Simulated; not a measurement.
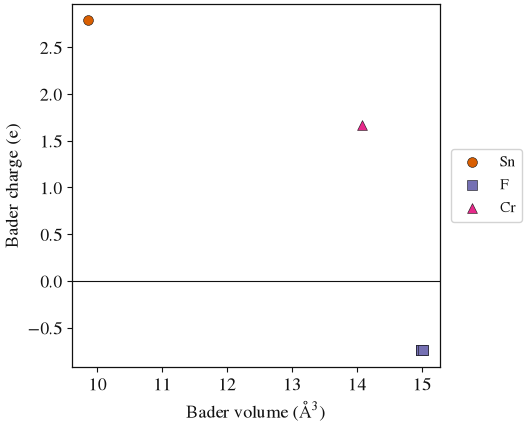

Bader charges of the atoms (positive: electrons lost), against the volumes of their basins.

System: CrSnF$_{6}$, space group R-3, 8 atoms in the cell, a structure borrowed from another compound.

```
F Cr Sn
1.0
     5.28519    0.00000    0.00000
    -2.64259    4.57711    0.00000
     0.00000   -3.05140    4.71045
F Cr Sn
6 1 1
Direct
  0.42100 0.23000 0.24900
  0.01900 0.44000 0.24900
  0.80900 0.82800 0.24900
  0.57900 0.77000 0.75100
  0.98100 0.56000 0.75100
  0.19100 0.17200 0.75100
  0.50000 0.00000 0.50000
  0.00000 0.00000 0.00000
```

Computed with an electronic-structure code: DFT with r2SCAN, PAW plane waves, spin-polarised, 5×5×5 k mesh, Fermi-Dirac smearing of 0.1 eV.

Q: What are the charges by element?

A: The Bader charges are Sn +2.79 e, Cr +1.67 e and F −0.74 e. Summed over the cell, Sn gives up most (2.8 e) and F takes most (4.5 e).

Q: Which atoms take the most room?

A: F has the largest basins, 15.0 Å³ on average, and Sn the smallest, 9.9 Å³.

The structure was built from a prototype or by substitution, so it need not be a known phase. The atoms aren't at rest in this cell (largest force 1.5 eV/Å), so the relaxed material can differ. The cell is at −10 GPa in this functional.

Timing: the run behind this (8 atoms in its input) took 4 min (wall time) on one thread (processor not recorded). The program was a development build.
